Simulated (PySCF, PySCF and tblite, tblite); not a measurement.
# C₆H₁₁N: a path driven as rotation about a bond, and NMR exchange, part 2 of 2

PySCF and tblite. Atoms count from 0. Earlier steps stand in the parts before.

## Step 9: Barriers, rates and exchange

Job settings and geometry (Å):

```
{"job": {"smiles": "C/C=C(/C)CC=N", "charge": 0, "mult": 1, "motion": "rotation", "what": "imine", "atoms": [5, 6], "drives": [{"terms": [["t", [4, 5, 6, 17], 0.5], ["t", [16, 5, 6, 17], 0.5]], "by": 180, "n": 12}], "study": "path", "level": {"kind": "nmr", "xc": "revPBE", "basis": "pcSseg-1"}, "fields": [270, 360, 500], "first": 2, "seed": 241, "kind": "path"}, "charge": 0, "multiplicity": 1}
C      1.437324    -1.620127    -0.183482
C      1.041863    -0.296347    -0.753882
C      0.259161     0.617385    -0.190488
C     -0.083549     1.902372    -0.884838
C     -0.405935     0.429446     1.146415
C     -1.630132    -0.452977     1.081377
N     -2.071435    -1.117791     0.118513
H      2.504725    -1.624162     0.041834
H      0.887143    -1.862467     0.720710
H      1.255660    -2.406539    -0.915367
H      1.471085    -0.083991    -1.725657
H      0.251234     2.754390    -0.292677
H     -1.164137     1.985960    -1.005415
H      0.382320     1.957736    -1.865382
H      0.281177    -0.016321     1.871228
H     -0.714284     1.396669     1.551673
H     -2.193887    -0.512905     2.009939
H     -1.517093    -1.044013    -0.736157
```

Standard output:

```text
stationary points (kcal/mol above the start)
  n  kind          group   xTB      DFT    lowest mode
  0  minimum      C1       0.00     0.00      51.7
  1  saddle       C1      23.33    28.75   -1117.3
  2  minimum      C1       2.74     2.20      29.7

GFN2-xTB energies: T/K, barrier G, reaction G (kcal/mol), k forward, k back (1/s)
 150.00    21.16     2.32   4.64e-19   1.11e-15
 200.00    21.12     2.28    3.5e-11    1.1e-08
 250.00    21.07     2.25   1.98e-06   0.000185
 298.15    21.02     2.23    0.00241      0.103
 350.00    20.97     2.20      0.586       13.8
 400.00    20.92     2.17         31        476
 500.00    20.82     2.13   8.26e+03   7.03e+04

revPBE/pcSseg-1 + D3(BJ) energies: T/K, barrier G, reaction G (kcal/mol), k forward, k back (1/s)
 150.00    26.58     1.78   5.81e-27    2.3e-24
 200.00    26.54     1.75   4.15e-17   3.38e-15
 250.00    26.50     1.72   3.59e-11   1.14e-09
 298.15    26.45     1.69   2.55e-07   4.41e-06
 350.00    26.40     1.66    0.00024    0.00262
 400.00    26.34     1.64     0.0337      0.264
 500.00    26.24     1.59       35.2        174
```

Barriers by level (kcal/mol; entropies in cal/(mol K)). Zero-point and thermal terms come from xTB in every row. ΔG‡ leaves symmetry out; the rate counts one path; effective ΔG‡, where given, is the barrier that would give that rate by Eyring's equation alone:

```tsv
level	ΔE‡	with zero-point	ΔH‡	ΔS‡	ΔG‡ (298 K)	ΔE of reaction	k at 298 K (1/s)	effective ΔG‡
GFN2-xTB	23.33	21.26	21.44	1.4	21.02	2.74	0.0024	21.02
revPBE/pcSseg-1 + D3(BJ)	28.75	26.68	26.86	1.4	26.45	2.20	2.5e-07	26.45
```

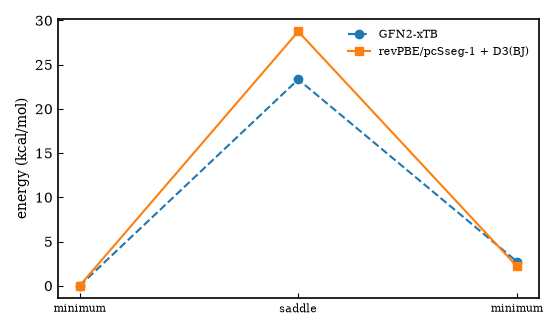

The xTB stationary points, at both levels.

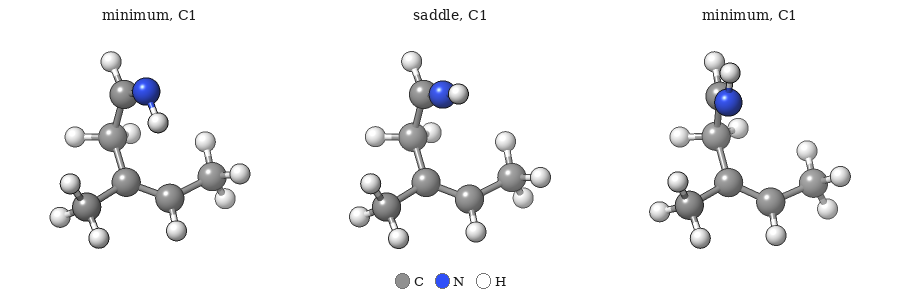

The stationary points in order.

Sites that the driver pairs across this motion, and where their lines would merge (no couplings; faster rotations or exchange between molecules can average them sooner):

```tsv
nucleus	sites: shielding (ppm)	proton frequency (MHz)	spread (Hz)	coalescence (K)	lines at 298 K
$^{13}$C	C5: 17.1; C5 (end): 12.3	500	602	541	–
$^{13}$C	C2: 51.5; C2 (end): 46.8	500	588	540	–
$^{13}$C	C1: 53.2; C1 (end): 57.5	500	540	538	–
$^{1}$H	H16: 23.87; H16 (end): 23.05	500	411	532	–
$^{1}$H	H17: 20.60; H17 (end): 21.17	500	286	525	–
$^{15}$N	N6: -76.6; N6 (end): -80.5	500	195	517	–
$^{1}$H	H10: 25.73; H10 (end): 26.08	500	176	515	–
$^{1}$H	H11, H12, H13: 30.00; H11, H12, H13 (end): 29.84	500	82	499	–
```

Rows that set an atom against itself at the end compare its shielding in the two forms.

## Step 10: Shieldings, start: revPBE/pcSseg-1 in acetone

Job settings and geometry (Å):

```
{"job": {"kind": "nmr", "xc": "revPBE", "basis": "pcSseg-1", "solvent": "acetone", "pop": false}, "charge": 0, "multiplicity": 1}
C      1.437324    -1.620127    -0.183482
C      1.041863    -0.296347    -0.753882
C      0.259161     0.617385    -0.190488
C     -0.083549     1.902372    -0.884838
C     -0.405935     0.429446     1.146415
C     -1.630132    -0.452977     1.081377
N     -2.071435    -1.117791     0.118513
H      2.504725    -1.624162     0.041834
H      0.887143    -1.862467     0.720710
H      1.255660    -2.406539    -0.915367
H      1.471085    -0.083991    -1.725657
H      0.251234     2.754390    -0.292677
H     -1.164137     1.985960    -1.005415
H      0.382320     1.957736    -1.865382
H      0.281177    -0.016321     1.871228
H     -0.714284     1.396669     1.551673
H     -2.193887    -0.512905     2.009939
H     -1.517093    -1.044013    -0.736157
```

Standard output:

```text
coarse grid: 14400 points
cycle   1  E = -289.7097692997  dE =  5.436e-01  |g| = 6.349e-01  |ddm| = 3.777e+00
cycle   2  E = -289.5748763803  dE =  1.349e-01  |g| = 9.730e-01  |ddm| = 1.572e+00
cycle   3  E = -289.8052456761  dE = -2.304e-01  |g| = 2.257e-01  |ddm| = 1.012e+00
cycle   4  E = -289.8169030337  dE = -1.166e-02  |g| = 4.377e-02  |ddm| = 1.850e-01
cycle   5  E = -289.8173262397  dE = -4.232e-04  |g| = 1.090e-02  |ddm| = 5.074e-02
cycle   6  E = -289.8173382115  dE = -1.197e-05  |g| = 8.231e-03  |ddm| = 1.576e-02
cycle   7  E = -289.8173546448  dE = -1.643e-05  |g| = 1.754e-03  |ddm| = 7.387e-03
cycle   8  E = -289.8173554178  dE = -7.731e-07  |g| = 3.506e-04  |ddm| = 1.831e-03
final grid: 137336 points
cycle   9  E = -289.8614094732  dE = -8.682e-05  |g| = 1.344e-02  |ddm| = 5.776e-02
cycle  10  E = -289.8613663636  dE =  4.311e-05  |g| = 1.854e-02  |ddm| = 3.096e-02
cycle  11  E = -289.8614570072  dE = -9.064e-05  |g| = 1.585e-03  |ddm| = 1.844e-02
cycle  12  E = -289.8614575211  dE = -5.139e-07  |g| = 6.728e-04  |ddm| = 1.630e-03
cycle  13  E = -289.8614576247  dE = -1.036e-07  |g| = 1.268e-04  |ddm| = 5.861e-04
cycle  14  E = -289.8614576278  dE = -3.141e-09  |g| = 5.154e-05  |ddm| = 1.613e-04
cycle  15  E = -289.8614576283  dE = -4.997e-10  |g| = 2.351e-05  |ddm| = 5.943e-05
converged SCF energy = -289.8614576283

GIAO shielding tensors (ppm)
atom      isotropic    diamagn.    paramagn.     s11        s22        s33       span
  0 C      164.896     249.823     -84.927    149.166    164.375    181.146     31.980
  1 C       52.840     255.591    -202.752    -49.408     68.422    139.506    188.914
  2 C       50.959     261.790    -210.831    -53.670     55.237    151.310    204.980
  3 C      153.902     247.507     -93.605    130.816    147.170    183.719     52.903
  4 C      136.299     253.376    -117.077    122.064    123.094    163.738     41.675
  5 C       10.993     251.940    -240.948    -99.874     11.179    121.673    221.548
  6 N      -56.011     330.732    -386.743   -353.662    -83.180    268.810    622.471
  7 H       30.012      29.067       0.944     26.015     27.263     36.757     10.741
  8 H       30.276      33.164      -2.888     26.046     31.787     32.996      6.951
  9 H       30.072      29.880       0.192     26.559     27.762     35.895      9.336
 10 H       25.620      34.470      -8.850     23.590     24.738     28.533      4.943
 11 H       29.824      29.537       0.287     26.044     27.922     35.505      9.461
 12 H       29.983      30.725      -0.742     26.372     28.780     34.798      8.425
 13 H       30.017      31.125      -1.108     26.335     28.883     34.832      8.497
 14 H       28.184      32.542      -4.358     24.774     27.944     31.834      7.061
 15 H       28.756      32.139      -3.383     25.260     29.094     31.913      6.653
 16 H       23.735      28.423      -4.688     21.598     22.506     27.103      5.506
 17 H       21.092      38.246     -17.154     11.404     23.679     28.193     16.789
```

It took 30 s on 1 thread of Arm Neoverse N1, shared host; peak memory 0.78 GiB.

In short: HOMO -5.69 eV, LUMO -0.87 eV; dipole 2.86 D.

## Step 11: Single-point energy, saddle of leg 1: revPBE/pcSseg-1 in acetone

Job settings and geometry (Å):

```
{"job": {"kind": "sp", "xc": "revPBE", "basis": "pcSseg-1", "solvent": "acetone", "pop": false}, "charge": 0, "multiplicity": 1}
C      1.478161    -1.623086    -0.130728
C      1.126688    -0.291814    -0.712574
C      0.328768     0.624874    -0.179031
C      0.026873     1.914702    -0.882720
C     -0.386987     0.442713     1.128301
C     -1.652741    -0.393813     1.011158
N     -2.060287    -0.939147    -0.003627
H      2.517224    -1.626529     0.203600
H      0.838060    -1.883070     0.706504
H      1.376778    -2.395592    -0.892012
H      1.599051    -0.081097    -1.664284
H      0.347384     2.763943    -0.278457
H     -1.047652     2.004720    -1.041119
H      0.527624     1.966279    -1.846014
H      0.253072    -0.041599     1.869767
H     -0.678112     1.413074     1.538420
H     -2.196000    -0.467571     1.978105
H     -2.397904    -1.386985    -0.805289
```

Standard output:

```text
coarse grid: 14400 points
cycle   1  E = -289.6464145896  dE =  6.343e-01  |g| = 6.871e-01  |ddm| = 3.799e+00
cycle   2  E = -289.4692232452  dE =  1.772e-01  |g| = 1.088e+00  |ddm| = 1.817e+00
cycle   3  E = -289.7554022414  dE = -2.862e-01  |g| = 2.431e-01  |ddm| = 1.289e+00
cycle   4  E = -289.7690378446  dE = -1.364e-02  |g| = 3.828e-02  |ddm| = 2.152e-01
cycle   5  E = -289.7693536604  dE = -3.158e-04  |g| = 1.242e-02  |ddm| = 4.922e-02
cycle   6  E = -289.7693668387  dE = -1.318e-05  |g| = 9.821e-03  |ddm| = 1.854e-02
cycle   7  E = -289.7693909544  dE = -2.412e-05  |g| = 1.705e-03  |ddm| = 8.728e-03
cycle   8  E = -289.7693916602  dE = -7.058e-07  |g| = 3.949e-04  |ddm| = 1.771e-03
final grid: 137336 points
cycle   9  E = -289.8143412562  dE = -7.491e-05  |g| = 1.322e-02  |ddm| = 5.299e-02
cycle  10  E = -289.8142957559  dE =  4.550e-05  |g| = 1.856e-02  |ddm| = 3.104e-02
cycle  11  E = -289.8143873814  dE = -9.163e-05  |g| = 1.798e-03  |ddm| = 1.875e-02
cycle  12  E = -289.8143881196  dE = -7.382e-07  |g| = 6.101e-04  |ddm| = 1.997e-03
cycle  13  E = -289.8143882135  dE = -9.391e-08  |g| = 1.161e-04  |ddm| = 5.724e-04
cycle  14  E = -289.8143882156  dE = -2.082e-09  |g| = 7.400e-05  |ddm| = 1.265e-04
cycle  15  E = -289.8143882167  dE = -1.092e-09  |g| = 2.412e-05  |ddm| = 6.630e-05
cycle  16  E = -289.8143882168  dE = -1.287e-10  |g| = 3.745e-06  |ddm| = 2.487e-05
converged SCF energy = -289.8143882168
```

Wall time 19 s (1 thread of Arm Neoverse N1, shared host); peak memory 0.71 GiB.

Key values: HOMO -4.40 eV, LUMO -0.76 eV; dipole 0.11 D.

## Step 12: Shieldings, end: revPBE/pcSseg-1 in acetone

Job settings and geometry (Å):

```
{"job": {"kind": "nmr", "xc": "revPBE", "basis": "pcSseg-1", "solvent": "acetone", "pop": false}, "charge": 0, "multiplicity": 1}
C      1.662353    -1.636814    -0.025764
C      1.276782    -0.318902    -0.614430
C      0.374217     0.543784    -0.166757
C      0.063392     1.812516    -0.901548
C     -0.448367     0.336624     1.076893
C     -1.792590    -0.262619     0.801100
N     -2.210278    -0.439614    -0.366170
H      2.741168    -1.677991     0.126803
H      1.167469    -1.834502     0.920117
H      1.397454    -2.434923    -0.719341
H      1.808543    -0.076521    -1.526321
H      0.244053     2.680020    -0.266172
H     -0.987812     1.811493    -1.184329
H      0.667815     1.906026    -1.799308
H      0.065161    -0.302008     1.799125
H     -0.619942     1.298883     1.571686
H     -2.358727    -0.513267     1.714002
H     -3.138016    -0.849371    -0.447107
```

Standard output:

```text
coarse grid: 14400 points
cycle   1  E = -289.7020424705  dE =  5.570e-01  |g| = 6.503e-01  |ddm| = 3.810e+00
cycle   2  E = -289.5421002204  dE =  1.599e-01  |g| = 1.030e+00  |ddm| = 1.813e+00
cycle   3  E = -289.8028256066  dE = -2.607e-01  |g| = 2.324e-01  |ddm| = 1.246e+00
cycle   4  E = -289.8151235169  dE = -1.230e-02  |g| = 3.991e-02  |ddm| = 1.974e-01
cycle   5  E = -289.8154794600  dE = -3.559e-04  |g| = 8.754e-03  |ddm| = 4.704e-02
cycle   6  E = -289.8154826129  dE = -3.153e-06  |g| = 7.736e-03  |ddm| = 1.392e-02
cycle   7  E = -289.8154973792  dE = -1.477e-05  |g| = 1.432e-03  |ddm| = 6.966e-03
cycle   8  E = -289.8154978741  dE = -4.949e-07  |g| = 3.842e-04  |ddm| = 1.476e-03
final grid: 137336 points
cycle   9  E = -289.8593155185  dE = -6.259e-05  |g| = 1.392e-02  |ddm| = 5.074e-02
cycle  10  E = -289.8592617472  dE =  5.377e-05  |g| = 2.012e-02  |ddm| = 3.248e-02
cycle  11  E = -289.8593643465  dE = -1.026e-04  |g| = 3.037e-03  |ddm| = 2.056e-02
cycle  12  E = -289.8593664890  dE = -2.143e-06  |g| = 4.710e-04  |ddm| = 2.660e-03
cycle  13  E = -289.8593665366  dE = -4.752e-08  |g| = 9.694e-05  |ddm| = 4.469e-04
cycle  14  E = -289.8593665369  dE = -3.680e-10  |g| = 8.587e-05  |ddm| = 1.518e-04
cycle  15  E = -289.8593665387  dE = -1.809e-09  |g| = 1.578e-05  |ddm| = 8.086e-05
cycle  16  E = -289.8593665388  dE = -5.980e-11  |g| = 3.545e-06  |ddm| = 1.527e-05
converged SCF energy = -289.8593665388

GIAO shielding tensors (ppm)
atom      isotropic    diamagn.    paramagn.     s11        s22        s33       span
  0 C      165.565     249.055     -83.490    149.046    165.749    181.901     32.855
  1 C       57.811     254.456    -196.644    -39.175     74.635    137.975    177.150
  2 C       45.206     260.675    -215.469    -60.389     44.485    151.521    211.910
  3 C      153.514     247.669     -94.155    131.685    144.788    184.069     52.383
  4 C      137.215     251.755    -114.539    120.119    128.634    162.893     42.773
  5 C        7.575     249.574    -241.999    -91.102     -5.872    119.698    210.801
  6 N      -63.651     324.150    -387.801   -354.985    -72.084    236.117    591.103
  7 H       30.037      28.417       1.620     26.043     27.594     36.474     10.432
  8 H       29.888      32.487      -2.599     25.612     31.082     32.969      7.357
  9 H       30.046      29.693       0.353     26.212     27.801     36.123      9.911
 10 H       25.992      33.950      -7.958     23.642     25.223     29.112      5.470
 11 H       29.968      29.528       0.440     26.334     28.247     35.323      8.989
 12 H       29.442      30.635      -1.192     25.351     29.247     33.730      8.379
 13 H       30.059      31.052      -0.993     26.741     28.698     34.738      7.997
 14 H       28.025      32.709      -4.684     24.168     28.916     30.991      6.823
 15 H       28.819      30.993      -2.174     25.614     28.580     32.264      6.650
 16 H       22.945      28.508      -5.563     21.298     23.287     24.249      2.951
 17 H       21.344      28.913      -7.569     15.699     23.507     24.825      9.126
```

Run time: 30 s. Hardware: 1 thread of Arm Neoverse N1, shared host; peak memory 0.73 GiB.

This run: HOMO -5.50 eV, LUMO -0.89 eV; dipole 2.45 D.

## Step 13: Second level: revPBE/pcSseg-1 + D3(BJ), IEF-PCM acetone

The job, as its differences from that of step 9:

```diff
@@ -1,2 +1,2 @@
-{"job": {"smiles": "C/C=C(/C)CC=N", "charge": 0, "mult": 1, "motion": "rotation", "what": "imine", "atoms": [5, 6], "drives": [{"terms": [["t", [4, 5, 6, 17], 0.5], ["t", [16, 5, 6, 17], 0.5]], "by": 180, "n": 12}], "study": "path", "level": {"kind": "nmr", "xc": "revPBE", "basis": "pcSseg-1"}, "fields": [270, 360, 500], "first": 2, "seed": 241, "kind": "path"}, "charge": 0, "multiplicity": 1}
+{"job": {"smiles": "C/C=C(/C)CC=N", "charge": 0, "mult": 1, "motion": "rotation", "what": "imine", "atoms": [5, 6], "drives": [{"terms": [["t", [4, 5, 6, 17], 0.5], ["t", [16, 5, 6, 17], 0.5]], "by": 180, "n": 12}], "study": "path", "level": {"kind": "nmr", "xc": "revPBE", "basis": "pcSseg-1", "wide": true, "solvent": "acetone"}, "fields": [270, 360, 500], "first": 2, "seed": 241, "kind": "pathvar"}, "charge": 0, "multiplicity": 1}
 C      1.437324    -1.620127    -0.183482
```

Standard output:

```text
stationary points (kcal/mol above the start)
  n  kind          group   xTB      DFT    lowest mode
  0  minimum      C1       0.00     0.00      51.7
  1  saddle       C1      23.33    30.38   -1117.3
  2  minimum      C1       2.74     2.30      29.7

GFN2-xTB energies: T/K, barrier G, reaction G (kcal/mol), k forward, k back (1/s)
 150.00    21.16     2.32   4.64e-19   1.11e-15
 200.00    21.12     2.28    3.5e-11    1.1e-08
 250.00    21.07     2.25   1.98e-06   0.000185
 298.15    21.02     2.23    0.00241      0.103
 350.00    20.97     2.20      0.586       13.8
 400.00    20.92     2.17         31        476
 500.00    20.82     2.13   8.26e+03   7.03e+04

revPBE/pcSseg-1 + D3(BJ) energies: T/K, barrier G, reaction G (kcal/mol), k forward, k back (1/s)
 150.00    26.58     1.78   5.81e-27    2.3e-24
 200.00    26.54     1.75   4.15e-17   3.38e-15
 250.00    26.50     1.72   3.59e-11   1.14e-09
 298.15    26.45     1.69   2.55e-07   4.41e-06
 350.00    26.40     1.66    0.00024    0.00262
 400.00    26.34     1.64     0.0337      0.264
 500.00    26.24     1.59       35.2        174

revPBE/pcSseg-1 + D3(BJ), IEF-PCM acetone energies: T/K, barrier G, reaction G (kcal/mol), k forward, k back (1/s)
 150.00    28.21     1.88   2.48e-29   1.37e-26
 200.00    28.17     1.85   6.92e-19   7.23e-17
 250.00    28.12     1.82   1.36e-12   5.25e-11
 298.15    28.08     1.79   1.64e-08   3.34e-07
 350.00    28.02     1.76   2.32e-05   0.000291
 400.00    27.97     1.73    0.00435     0.0386
 500.00    27.87     1.69       6.85       37.5
```

Barriers by level (kcal/mol; entropies in cal/(mol K)). Zero-point and thermal terms come from xTB in every row. ΔG‡ leaves symmetry out; the rate counts one path; effective ΔG‡, where given, is the barrier that would give that rate by Eyring's equation alone:

```tsv
level	ΔE‡	with zero-point	ΔH‡	ΔS‡	ΔG‡ (298 K)	ΔE of reaction	k at 298 K (1/s)	effective ΔG‡
GFN2-xTB	23.33	21.26	21.44	1.4	21.02	2.74	0.0024	21.02
revPBE/pcSseg-1 + D3(BJ)	28.75	26.68	26.86	1.4	26.45	2.20	2.5e-07	26.45
revPBE/pcSseg-1 + D3(BJ), IEF-PCM acetone	30.38	28.31	28.49	1.4	28.08	2.30	1.6e-08	28.08
```

## Step 14: Results

What follows sums up all 2 parts.

```
                               quantity                               value
     barrier (revPBE/pcSseg-1 + D3(BJ))  ΔE‡ 28.8, ΔG‡(298 K) 26.4 kcal/mol
                     barrier (GFN2-xTB)                   ΔE‡ 23.3 kcal/mol
                          rate at 298 K                         2.5e-07 s⁻¹
                        end of the path         2.2 kcal/mol from the start
stages that failed or stayed incomplete                                   1
```

What this shows: The saddle has a nearly straight angle, C5–N6–H17 (179°), which it lacks at the start: the motion passes through an in-plane inversion or a T-shaped form rather than a plain rotation or pyramidal inversion. The barrier is 28.8 kcal/mol at the DFT level (xTB: 23.3); with thermal terms and the count of paths the DFT value gives a rate of 2.5e-07 s⁻¹ at 298 K. An error of 1.4 kcal/mol changes that rate tenfold. The moving atom is hydrogen and the barrier is narrow, so tunnelling, which is left out, should speed the exchange. revPBE/pcSseg-1 + D3(BJ), IEF-PCM acetone moves the barrier from 28.8 to 30.4 kcal/mol.
